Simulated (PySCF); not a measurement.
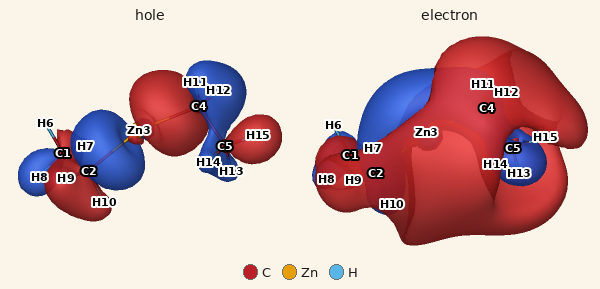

*C₄H₁₀Zn, SMILES `CC[Zn]CC`. Leading natural transition orbital pair of S₃ (TDA singlet states); the surfaces enclose about 85 % of each orbital's density.*

Method: ωB97X/def2-SVP; geometry: GFN2-xTB; program: PySCF. No frequency check shows the geometry to be a minimum. GFN2-xTB bond lengths at metals and heavier atoms can be off by up to 0.1 Å and shapes distorted, which carries into these values. Without diffuse functions Rydberg states are missing, so the states' numbers hold for this basis only.

Input script:

```python
import numpy as np
from pyscf import gto, scf, dft, tdscf
from pyscf.scf import atom_ks, atom_hf
from scipy.linalg import block_diag

def solve(mol, dm0=None, hcore=None):
    mf = (dft.UKS if mol.spin else dft.RKS)(mol, xc='wb97x')
    mf.grids.level = 3
    mf = mf.density_fit(auxbasis='def2-universal-jkfit')
    mf.conv_tol, mf.max_cycle = 1e-8, 80
    if hcore is not None:
        mf.get_hcore = lambda *args: hcore
    mf.kernel(dm0)
    if not mf.converged:
        mf = mf.newton().run(mf.mo_coeff, mf.mo_occ, max_cycle=30)
    assert mf.converged, 'SCF not converged'
    return mf

mol = gto.M(atom='''
C     -3.00701     0.12786    -0.34875
C     -1.84255    -0.70526     0.18792
Zn     0.01592     0.22167     0.14512
C      2.03753     0.61142    -0.09326
C      2.76662    -0.72875    -0.20197
H     -3.17189     1.01488     0.26007
H     -2.82811     0.44766    -1.37408
H     -3.92966    -0.45745    -0.34026
H     -2.08806    -1.02814     1.20130
H     -1.76540    -1.61652    -0.41119
H      2.46463     1.17643     0.73526
H      2.23381     1.19099    -0.99620
H      2.39749    -1.31555    -1.04346
H      2.64486    -1.32083     0.70500
H      3.83728    -0.57309    -0.35352
''', basis='def2-svp', charge=0, spin=0, verbose=4)
mf = solve(mol)
td = mf.TDA()
td.nstates, td.singlet, td.conv_tol = 5, True, 1e-5
td.kernel()
td.analyze()
x, y = np.array([p[0] for p in td.xy]), np.array([p[1] + 0 * p[0] for p in td.xy])
f, mu = td.oscillator_strength(), td.transition_dipole()
nto = [td.get_nto(state=i + 1, verbose=4) for i in range(len(td.e))]
# spherically averaged free atoms, for the promolecule
atm = atom_ks.get_atm_nrks(mol, xc='wb97x')
pro = block_diag(*[(atm[a[0]][2] * atm[a[0]][3]) @ atm[a[0]][2].T for a in mol._atom])
np.savez('result.npz', e=td.e, f=f, ok=td.converged, w=[n[0] for n in nto], nto=[n[1] for n in nto], x=x, y=y, c=mf.mo_coeff, occ=mf.mo_occ, eps=mf.mo_energy, pro=pro, mu=mu)
```

Command:

```sh
OMP_NUM_THREADS=1 python input.py
```

The run took 19 min on 1 thread of Arm Neoverse N1, on a shared host, peak memory 0.79 GiB.

> Characterise the state.

6.83 eV (181 nm), f = 0.174 (bright), ligand-to-metal charge transfer; the leading pair carries 96 %; hole on C4 (30 %), C2 (23 %) and Zn3 (20 %), electron on Zn3 (46 %), C4 (8 %) and C2 and C5 (7 % each); their centroids lie 0.5 Å apart. In canonical orbitals it is mainly HOMO → LUMO+2 (47 %). The HOMO–LUMO gap is 10.40 eV.
